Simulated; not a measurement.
# CH4OZn···CH4: what the fields show

| atom | x (Å) | y (Å) | z (Å) |
| --- | --- | --- | --- |
| Zn | -0.7569 | -0.2567 | -1.0575 |
| C | 0.9016 | 1.2970 | 1.2951 |
| C | -0.3054 | -2.0375 | -0.4973 |
| H | 0.3684 | 1.8524 | 0.5220 |
| O | -1.1289 | 1.4270 | -1.5147 |
| H | 1.6016 | 0.5943 | 0.8406 |
| H | 1.4587 | 1.9960 | 1.9187 |
| H | 0.1924 | 0.7519 | 1.9190 |
| H | 0.7032 | -2.2987 | -0.8244 |
| H | -1.0006 | -2.7690 | -0.9140 |
| H | -0.3422 | -2.1107 | 0.5917 |
| H | -1.6919 | 1.5539 | -2.2791 |

The product side of a reaction path; geometry: PBE0-D4/def2-TZVP.

Computed with RKS PBE0-D4/def2-TZVPP.

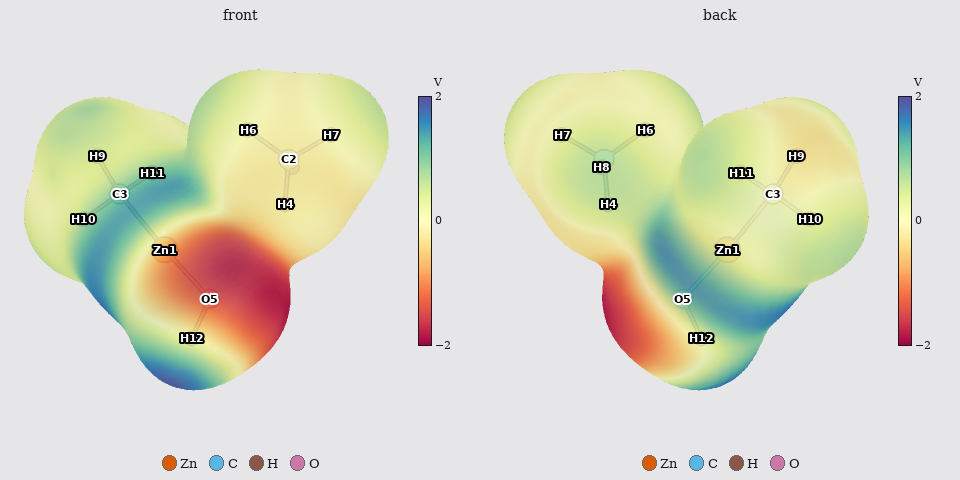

Figure 1. The molecular electrostatic potential painted on the density surface at 0.002 e/bohr³, seen from the front and from behind; the colour scale runs from red (negative) to blue (positive).

> Describe the electrostatic potential map.

The most negative region (about −1.8 V) lies over O5, the most positive (about +1.8 V) over H12. O5 is a likely acceptor of a hydrogen bond.

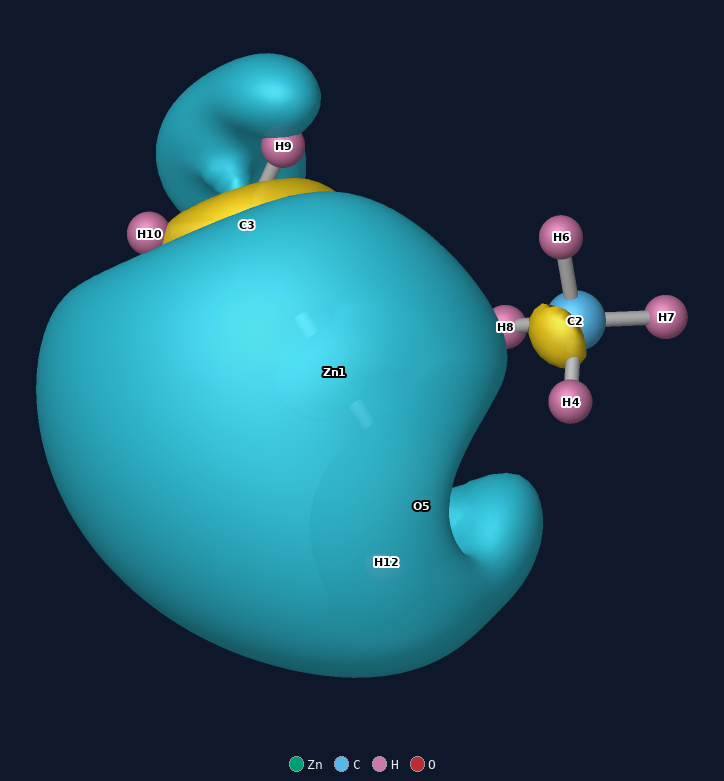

Figure 2. One frontier orbital at ±0.06 Å⁻³ᐟ² (yellow and cyan are the two phases), seen at a tilt.

> Which orbital is it: HOMO or LUMO?

The LUMO, at −0.25 eV. It lies mainly on Zn1 (about 55 %), C3 (about 10 %), O5 (about 10 %) and H12 (about 10 %).

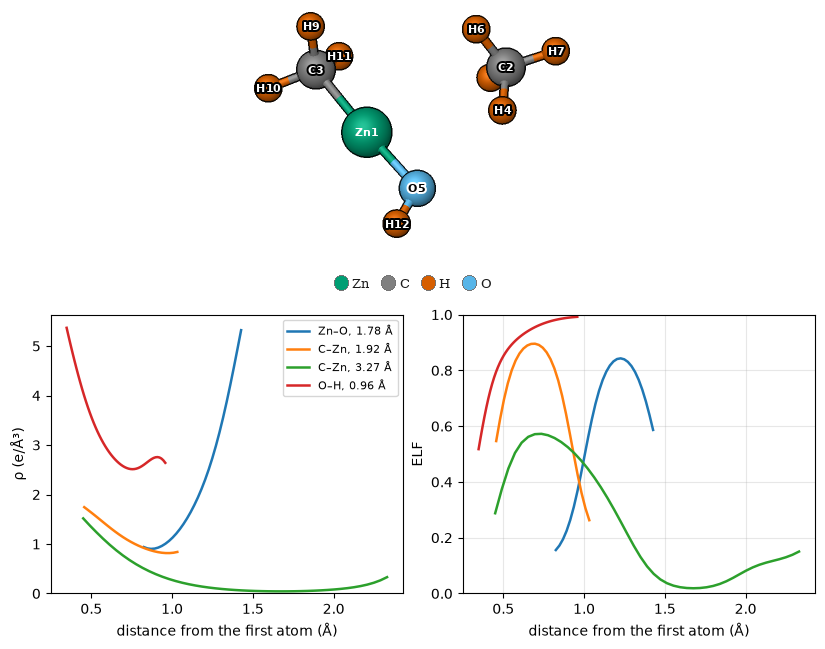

Figure 3. Electron density and electron localisation function along straight lines between neighbouring atoms. The curves leave out the atomic cores. The structure is drawn too.

> What can be read from the curves?

Zn–O (1.78 Å): the density is about 0.91 e/Å³ at the midpoint; the ELF peaks at about 0.85 in the valence shell of O, 0.6 Å from its nucleus, and is about 0.20 at the midpoint.
C–Zn (1.92 Å): the density is about 0.82 e/Å³ at the midpoint; the ELF peaks at about 0.90 in the valence shell of C, 0.7 Å from its nucleus, and is about 0.45 at the midpoint.
C2···Zn1 (3.27 Å): the density falls to about 0.04 e/Å³ on the way; the ELF dips to about 0 between them.
O–H (0.96 Å): the density is about 3.8 e/Å³ at the midpoint; the ELF climbs to about 1 towards the hydrogen, as it does in any bond to H (a covalent bond by its length).

The PBE0-D4/def2-TZVPP run behind this (12 atoms in its input) took 1.9 s on 8 threads of Arm Neoverse V1. Command: `dft run in.yaml --threads 8 --pin off --events-out ev --progress --plain --max-ram 19148MiB`. The host was shared, so the time is rough. The program was a development build.
